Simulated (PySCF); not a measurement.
# Run report: C5H4ClN, NMR shielding calculation

C5H4ClN (2-chloropyridine), computed with GIAO B3LYP/pcSseg-1 NMR shielding, non-relativistic, gas phase (PySCF 2.14.0).

The geometry comes from this level: GFN2-xTB, MD frame at 12100.5 fs, 500 K. Figures and captions count atoms from 1; the log counts them from 0 in places.

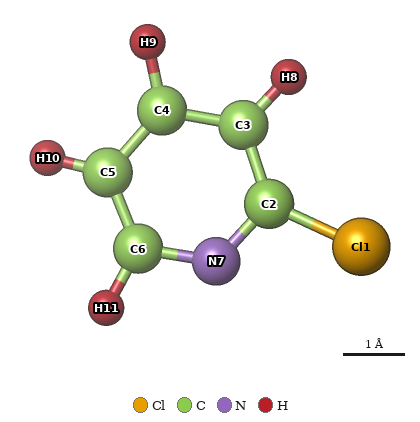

Fig. 1: The structure (ball-and-stick view, seen on its broad side; atoms are numbered from 1 in the order of the input).

**The input**
```
{"job": {"kind": "nmr", "xc": "B3LYP", "basis": "pcSseg-1", "pop": false}, "charge": 0, "multiplicity": 1}
Cl     0.544980     4.897513     7.151876
C     -1.151992     4.659731     7.043201
C     -2.219833     5.038774     7.840176
C     -3.440822     4.471790     7.592332
C     -3.661377     3.735026     6.459049
C     -2.568614     3.457135     5.691275
N     -1.382735     3.934767     5.994277
H     -2.020261     5.679296     8.707076
H     -4.214140     4.721943     8.419761
H     -4.631856     3.437923     6.257105
H     -2.490657     2.856889     4.752720
```

The first line tells a small driver script what to run in PySCF; the rest is the geometry in Å.

Run on 1 CPU thread, shared host.

Run as:
```bash
OMP_NUM_THREADS=1 python <driver script> task.json out
```

**Output**
```
coarse grid: 10600 points
cycle   1  E = -707.7319157893  dE =  1.379e+00  |g| = 4.429e-01  |ddm| = 3.385e+00
cycle   2  E = -707.6855384048  dE =  4.638e-02  |g| = 6.538e-01  |ddm| = 1.098e+00
cycle   3  E = -707.7778256504  dE = -9.229e-02  |g| = 9.534e-02  |ddm| = 6.313e-01
cycle   4  E = -707.7797119390  dE = -1.886e-03  |g| = 4.385e-02  |ddm| = 1.319e-01
cycle   5  E = -707.7801676849  dE = -4.557e-04  |g| = 1.482e-02  |ddm| = 5.303e-02
cycle   6  E = -707.7802222681  dE = -5.458e-05  |g| = 2.524e-03  |ddm| = 1.611e-02
cycle   7  E = -707.7802234588  dE = -1.191e-06  |g| = 9.398e-04  |ddm| = 2.821e-03
final grid: 100272 points
cycle   8  E = -707.8287120434  dE = -1.930e-05  |g| = 5.412e-03  |ddm| = 2.467e-02
cycle   9  E = -707.8287062641  dE =  5.779e-06  |g| = 7.263e-03  |ddm| = 1.294e-02
cycle  10  E = -707.8287193833  dE = -1.312e-05  |g| = 7.601e-04  |ddm| = 7.849e-03
cycle  11  E = -707.8287194910  dE = -1.077e-07  |g| = 3.462e-04  |ddm| = 9.653e-04
cycle  12  E = -707.8287195193  dE = -2.824e-08  |g| = 5.825e-05  |ddm| = 3.976e-04
cycle  13  E = -707.8287195200  dE = -6.971e-10  |g| = 2.500e-05  |ddm| = 8.579e-05
```

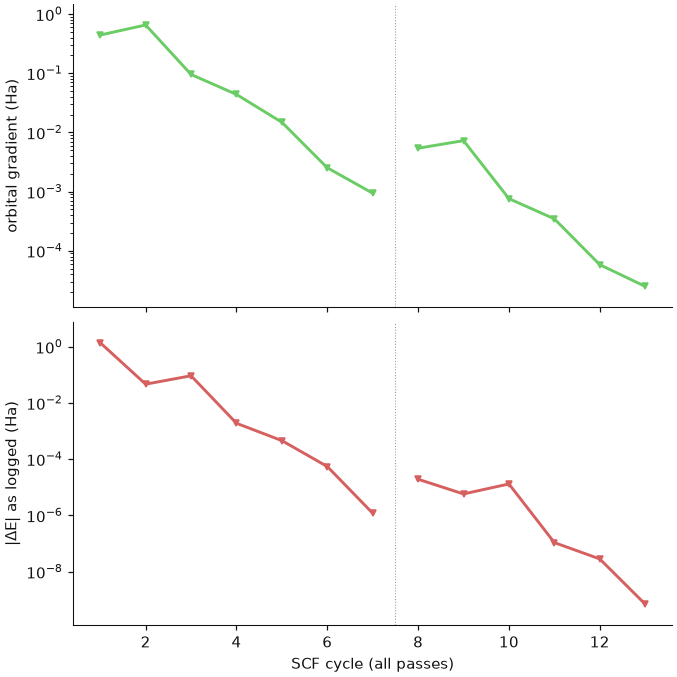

Fig. 2: Convergence of the self-consistent field: orbital gradient and size of the energy change against the SCF cycle. The dotted line marks the change from a coarse to the final integration grid. The first 7 cycles use a coarse grid, the final grid takes over at cycle 8, and the field converges after 13 cycles in all.

```
converged SCF energy = -707.8287195200

GIAO shielding tensors (ppm)
atom      isotropic    diamagn.    paramagn.     s11        s22        s33       span
  0 Cl     588.315    1147.611    -559.296    376.554    416.895    971.496    594.942
  1 C       15.336     265.451    -250.115    -83.070     43.778     85.298    168.368
  2 C       55.304     253.098    -197.794    -40.133     48.767    157.278    197.411
  3 C       36.852     245.670    -208.819    -73.900     21.089    163.366    237.266
  4 C       66.622     254.196    -187.573    -34.237     49.850    184.254    218.491
  5 C       30.140     251.113    -220.973    -69.025     25.372    134.073    203.098
  6 N     -112.862     355.631    -468.493   -411.233   -175.353    248.000    659.233
  7 H       24.649      20.525       4.123     20.643     24.667     28.635      7.991
  8 H       23.079      15.349       7.729     19.165     23.727     26.344      7.178
  9 H       25.613      32.342      -6.729     23.184     25.092     28.563      5.379
 10 H       22.536      42.386     -19.850     17.516     24.443     25.649      8.133
```

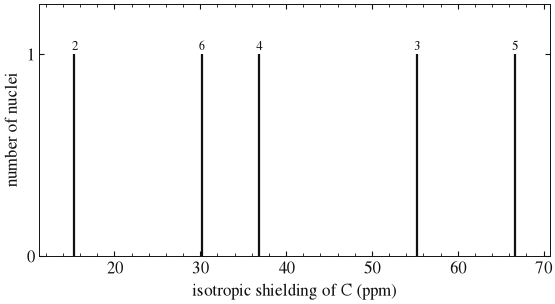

Fig. 3: Isotropic shieldings of the carbon nuclei in this fixed geometry, labelled by atom number; shielding grows to the right, so chemical shift grows to the left. The least shielded is C2 (15.3 ppm), the most shielded C5 (66.6 ppm).

**Results in brief**

| quantity | value |
| --- | --- |
| outcome | converged |
| total energy | −707.828720 hartree |
| HOMO | −7.19 eV |
| LUMO | −1.14 eV |
| dipole moment | 3.11 D |
| isotropic shielding, Cl | 588.3 ppm |
| isotropic shielding, C | 15.3 to 66.6 ppm |
| isotropic shielding, N | −112.9 ppm |
| isotropic shielding, H | 22.5 to 25.6 ppm |
| wall time | 11 s |
| peak memory | 0.73 GiB |

Hardware: one thread of Arm Neoverse V1. The machine was shared with other jobs.
